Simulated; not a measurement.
## TeMoS monolayer, Janus: optical mode 1 E against strain, fitted and tested on a withheld row

System: TeMoS monolayer, Janus, 1 Mo, 1 S and 1 Te in the cell. From the study “TeMoS monolayer, Janus: modes against biaxial strain in the plane of the sheet”.

Method: DFT PBEsol, scalar-relativistic, plane waves, PAW; PAW set soft_1. Settings shared by all rows: cutoff 420 eV, 9×9×1 k-mesh. These are harmonic frequencies at zero temperature: anharmonic shifts, linewidths and thermal expansion are left out. Spin-orbit coupling is left out, which can matter for the heavy elements here. The starting cell was built on a prototype and not taken from a measurement. The PAW files were made for PBE; the program adapts parts of them to the functional of the run, but their partial waves stay those of PBE, an approximation that was not tested in this session. Only the zone centre was solved, so an instability at another wavevector cannot show here. In a sheet the LO-TO splitting vanishes at the zone centre, so no such term is missing here.

Optical modes are counted from below at rest and tracked from member to member by their patterns, and modes that stay within 0.3 cm⁻¹ of each other stand once; labels, where given, are those at rest; the cell is clamped and the atoms are relaxed.

Computed values, one withheld:

| strain (%) | optical mode 1 E (cm⁻¹) |
| --- | --- |
| -3 | 161.42 |
| -2 | 161.90 |
| -1 | 162.15 |
| 0 | 162.15 |
| 1 | 161.92 |
| 2 | 161.45 |
| 3 | ? |
| 4 | 159.82 |
| 5 | 158.67 |

Q: Fit the rows given and predict the optical mode 1 E at strain = 3 %.

**Law.** A mode that keeps its pattern shifts smoothly with strain, linearly at first; a cubic holds the slope and its change. In symbols, ω = c0 + c1 x + c2 x² + c3 x³, x in %, with optical mode 1 E in cm⁻¹.

**Fit.** Least squares on 8 rows gives c0 = 162.151, c1 = -0.11544, c2 = -0.11854 and c3 = 4.6510e-4.

| strain (%) | computed | fit | computed − fit |
| --- | --- | --- | --- |
| -3 | 161.42 | 161.418 | 0.002 |
| -2 | 161.90 | 161.904 | -0.004 |
| -1 | 162.15 | 162.147 | 0.003 |
| 0 | 162.15 | 162.151 | -0.001 |
| 1 | 161.92 | 161.917 | 0.003 |
| 2 | 161.45 | 161.450 | 0.000 |
| 4 | 159.82 | 159.822 | -0.002 |
| 5 | 158.67 | 158.668 | 0.002 |

At zero strain the mode shifts by -0.115 cm⁻¹, or -0.0712 %, for each percent of strain.

**Prediction.** At strain = 3 % the law predicts 160.750 cm⁻¹. The computed value is 160.75 cm⁻¹, within one unit of its last digit of the prediction. The row lies between fitted rows, so this is an interpolation. The miss is of the size of the rounding of the printed values.

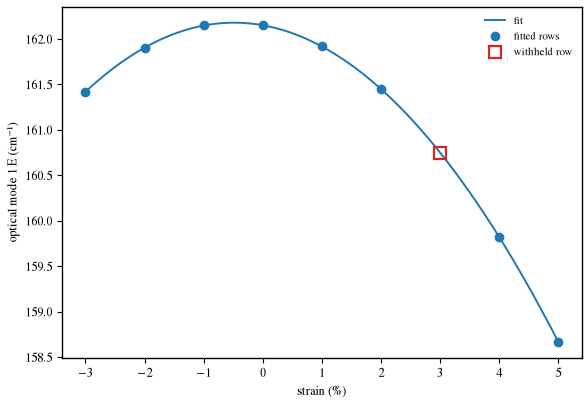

The rows, the fitted law and the withheld row.

Measured cost of this study's runs, whether or not they are used above (PBEsol, TeMoS, 3 atoms, k-mesh 9×9×1, cutoff 420 eV), all on 4 threads of Intel Xeon 6975P-C (Granite Rapids), shared host:

| run | runs | wall time |
| --- | --- | --- |
| cell relaxation | 3 | 4.1 to 9.1 s each |
| DFPT phonons | 9 | 18 to 20 s each |
| relaxation of atoms | 8 | 6.2 to 7.2 s each |

[Hosts, paths, dates, database ids (printed as entryN), source tags and the programs' standing remarks are cut or masked in the printed files.]
